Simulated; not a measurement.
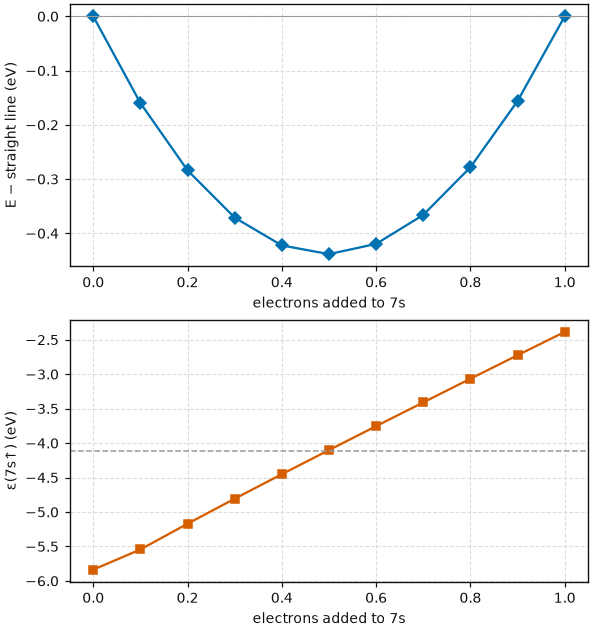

The occupation of the 7s shell is varied from Fr⁺ ([Rn]) to Fr ([Rn] 7s1 (high spin)), with spherical fractional occupations. The plot shows the total energy less the straight line between the end points, and the eigenvalue of 7s↑ (the dashed line is minus the energy to take the whole electron out). The values are computed.

Q: Was this Hartree-Fock or a semilocal functional, and how does the plot tell?

A: It was a semilocal functional (LDA, GGA or meta-GGA): scalar-relativistic Kohn-Sham, PBEsol, spin-polarised, spherical densities, point nucleus, computed with the in-house radial solver. The curve is convex (below the straight line), with the largest deviation among the points computed, −0.44 eV, at 0.5. The end points differ by 4.12 eV, the energy to take the electron out. The eigenvalue, which is the slope of the energy (Janak's theorem), moves from −5.84 eV at 0 to −2.39 eV at 1; for a straight line it would stay constant, and a parabola would sag by an eighth of this change, scaled to a whole electron, 0.43 eV. Convexity is the delocalisation error: fractional charges are too low in energy. For an s shell Hartree-Fock would as a rule bend the other way.

Timing: 11 timed runs behind this took 0.51 to 0.67 s of wall time each (median 0.55 s), on one thread (processor not recorded).
